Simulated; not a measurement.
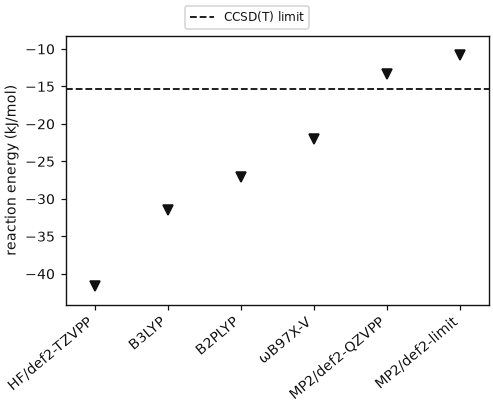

Electronic reaction energy of C₂H₉BSSi (CB[SiH2]SC) + H₂O (O) → CH₇BOSi (CB[SiH2]O) + CH₄S (CS) (SMILES in brackets) at several levels (functionals in def2-TZVPP unless a basis is named), isolated molecules at PBE0-D4 triple-zeta geometries, minima by their frequencies, no zero-point or thermal terms. The line is frozen-core CCSD(T) at the basis limit (MP2 extrapolated from triple and quadruple zeta, plus CCSD(T) less MP2 in a smaller set). B2PLYP holds a correlation term that converges slowly with the basis, so part of the distance to the limit is basis error. No dispersion term is added to B3LYP and B2PLYP. The distance of MP2/def2-QZVPP to the limit includes basis error. The limit lies 5.4 kJ/mol from CCSD(T)/def2-TZVPP, so the line itself is uncertain by a part of that.

Q: What range do the values span, the line included?

A: From −41.6 kJ/mol (HF/def2-TZVPP) to −10.8 kJ/mol (MP2/def2-limit).

Q: Give the values.

A:
```csv
level,kJ/mol,less CCSD(T) limit
HF/def2-TZVPP,−41.6,−26.3
B3LYP,−31.5,−16.1
B2PLYP,−27.0,−11.7
ωB97X-V,−22.0,−6.6
MP2/def2-QZVPP,−13.4,2.0
MP2/def2-limit,−10.8,4.6
CCSD(T) limit,−15.4,0.0
```

Caveats: one conformer of each flexible molecule.
